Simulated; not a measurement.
Run report: SmCuO2, single-point calculation (part 1 of 4)

System: SmCuO2 (R-3m, 4 atoms in the cell).
Method: DFT LDA+U, scalar-relativistic, plane waves, PAW, Ueff = 6 eV on Sm atom 2 f, spin-polarised.

The structure was built on a prototype by a generator; it need not be a known phase. The run did not end well. It belongs to a series of runs on one base structure; here: site moments held.

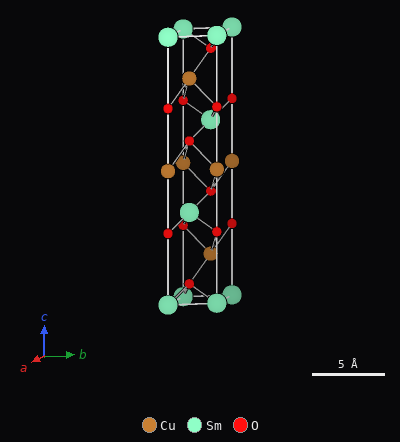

*The structure as given in the input (ball-and-stick view of the cell 3 times as large as that of the calculation, set on its symmetry axes, seen slightly off an axis).*

Near neighbours in the crystal (not all of them lie inside the picture): Cu has 6 O at 2.76 Å; Sm has 6 O at 2.37 Å; O has 3 Cu at 2.76 Å and 3 Sm at 2.37 Å.

## Input
```yaml
crystal:
  lattice:
    - [1.73822339, 1.00356374, 6.31041422]
    - [-1.73822339, 1.00356374, 6.31041422]
    - [0.0, -2.00712749, 6.31041422]
  atoms:
    - { symbol: Cu, position: [0.5, 0.5, 0.5] }
    - { symbol: Sm, position: [0.0, 0.0, 0.0], spin: 1.47 }
    - { symbol: O, position: [0.2667, 0.2667, 0.2667] }
    - { symbol: O, position: [0.7333, 0.7333, 0.7333] }
basis:
  ecutwfc: 420
  ecutrho_ratio: 4
kpoints:
  mp_grid: { grid: [6, 6, 6] }
hamiltonian:
  xc: lda
  hubbard: { sites: [{ site: 1, l: f, u_eff: 6.0 }] }
scf:
  occupations: { method: gaussian, width: 0.05 }
  lower_state_search: "off"
  max_iter: 150
output:
  forces: true
  stress: true
  eigenvalues: true
  populations: true
  hubbard: { sites: [{ site: 1, l: f }] }
magnetization:
  spin_polarized: true
  spin_locking: { lock_spins: true }
```

Machine: 4 threads of Arm Neoverse V1, 24 GiB of memory available, shared host.

Command:
```bash
dft run input.yaml --threads 4 --pin off --max-ram 6144MiB --backend cpu --events-out ev --progress --plain --runs-dir out
```

## Output
```
Warning: output.stress: scf.convergence.dr2_threshold = 1e-7 eV (the SCF's general default) is looser than the 4e-10 eV advised for a printed stress (1e-10 eV for each atom of the cell: 4). What an SCF threshold leaves in a stress goes as its square root, and in the free energy as the threshold itself, and one threshold admits the most on a small cell: of the crystals measured, under no hybrid functional and no lock of the moments, on runs that ended without the residual-converged pass, on stresses that held no estimate of that error, the worst erred by over 100 MPa in a component at 1e-7 eV an atom and by under 5 at 1e-10. Set scf.convergence.dr2_threshold to 4e-10 eV or tighter. The threshold is an SCF's pass mark: one that does not reach it within its budget of iterations ends unconverged, or closes short of it on a stop that the run arms, and scf.convergence.dr2_threshold's page says what that costs each kind of run
Warning: output.stress: the lock of the moments that magnetization.spin_locking holds to the close lets an SCF meet its threshold on dr2 anywhere within the lock's freeze window, and the stress can move with the moments there: no threshold on dr2 bounds that. The window is the square root of the freeze energy over magnetization.spin_locking.lambda. Set magnetization.spin_locking.freeze_energy_tol to 1e-7 of magnetization.spin_locking.lambda or tighter (1e-7 eV at magnetization.spin_locking.lambda's default), and hold the SCF's own gates tight with it: the threshold on dr2 and, on a non-collinear run, whose gate on the magnetisation can be let go, scf.convergence.magnetization_residual_energy_tol, under 2e-7 eV over the cell's volume in cubic angstroms (a run under these bars is not thereby shown to hold its stress)
basis.fft_grid_basis auto: the FFT boxes are laid along the combinations [[1, 0, -1], [0, 1, -1], [0, 0, 1]] of the cell's own vectors, 3.476, 3.476 and 6.622 Å long. The dense box has 24×24×45 points. Along the cell's own vectors, as sized, it would have 45×45×45, 3.52 times as many. Of the 12 symmetry operations that the crystal satisfies within crystal.symmetry.tolerance (time reversal apart; of a slab, those that keep its plane) the dense box along the cell's own vectors carries 12, and the one as laid loses 8 of those. basis.fft_grid_basis: typed keeps the cell's own vectors: state it where this run's energies or levels are differenced outside the engine with another run's, or held beside a run that keeps those vectors.
Cu: projections on atomic orbitals take those of the free atom [Ne] 3s2 3p6 3d10 4s1, of charge +0.00 (hamiltonian.pseudopotentials.projection_atoms); the dataset's partial waves leave at most 2.0e-6 of an orbital's norm unspanned inside its sphere
Sm: projections on atomic orbitals take those of the free atom [Kr 4d10] 4f6 5s2 5p6 5d0 6s2, of charge +0.00 (hamiltonian.pseudopotentials.projection_atoms); the dataset's partial waves leave at most 1.0e-3 of an orbital's norm unspanned inside its sphere
O: projections on atomic orbitals take those of the free atom [He] 2s2 2p4, of charge +0.00 (hamiltonian.pseudopotentials.projection_atoms); the dataset's partial waves leave at most 1.9e-8 of an orbital's norm unspanned inside its sphere
band count auto-derived: 31, from the close of a first SCF at 30 (N_el = 47.0; filled up to band 24; 30 by the electrons, moments and atoms)
Engine: dft, aarch64-unknown-linux-gnu
Pseudopotentials: kind: paw
Pseudopotential: Cu, paw, valence charge 19, recommended cutoff 420 eV (normal), Cu.paw
Pseudopotential: Sm, paw, valence charge 16, recommended cutoff 420 eV (normal), Sm.paw
Pseudopotential: O, paw, valence charge 6, recommended cutoff 420 eV (normal), O.paw
Functional definition: SPW92
  exchange = slater_x
  correlation = pw_c
Crystal: 4 atoms, lattice volume = 66.048 Å³
Basis set: ecut = 420 eV, 1287 PW (Γ), FFT grids on a1−a3, a2−a3, a3
Bands: 30, of which v1, the nominal top of the filled ones, is band 24 counted from 1 (23 counted from 0)
Symmetry: 12 space group operations
Space group: R-3m (ITA 166), of the structure as read, at distance tolerance 4.0e-5 Å
Magnetic group: BNS 166.97 (UNI 1327), of the structure as read, at distance tolerance 4.0e-5 Å
k-points: 32 of 216
Non-local potential: Cu, projectors of the file, l = 0: 3, l = 1: 2, l = 2: 3, l = 3: 1
Non-local potential: Sm, projectors of the file, l = 0: 3, l = 1: 2, l = 2: 2, l = 3: 3
Non-local potential: O, projectors of the file, l = 0: 2, l = 1: 2, l = 2: 1
PAW form: soft (Blöchl's): semilocal exchange-correlation on the pseudo side does not see the compensation charge
PAW frozen core: Cu, regenerated for the run's functional, and the local potential with it (the file was generated under x = pbe(κ = 0.804, μ = 0.2195149727645171), c = pbe(β = 0.06672455060314922))
PAW frozen core: Sm, regenerated for the run's functional, and the local potential with it (the file was generated under x = pbe(κ = 0.804, μ = 0.2195149727645171), c = pbe(β = 0.06672455060314922))
PAW frozen core: O, regenerated for the run's functional, and the local potential with it (the file was generated under x = pbe(κ = 0.804, μ = 0.2195149727645171), c = pbe(β = 0.06672455060314922))
PAW one-centre angular grid: Cu, 590 points (default); XC on 64 Gauss nodes
PAW one-centre angular grid: Sm, 590 points (default); XC on 64 Gauss nodes
PAW one-centre angular grid: O, 110 points (default); XC on 64 Gauss nodes
Initial density: superposition of atomic densities (chi_scale 0.1, normalization cell, long waves kept (reshape's long-wave potential 0.03 eV rms))
Starting moments: Σ|m| = 1.47 μB on 1 of 4 sites
Initial wavefunctions: pseudopotential atomic-orbital guess
Functional: x = slater, c = lda
```

Timing: the run behind this (4 atoms in its input) lasted 36 s of wall time on 4 threads of Arm Neoverse V1. The machine was shared with other jobs. The program was a development build.
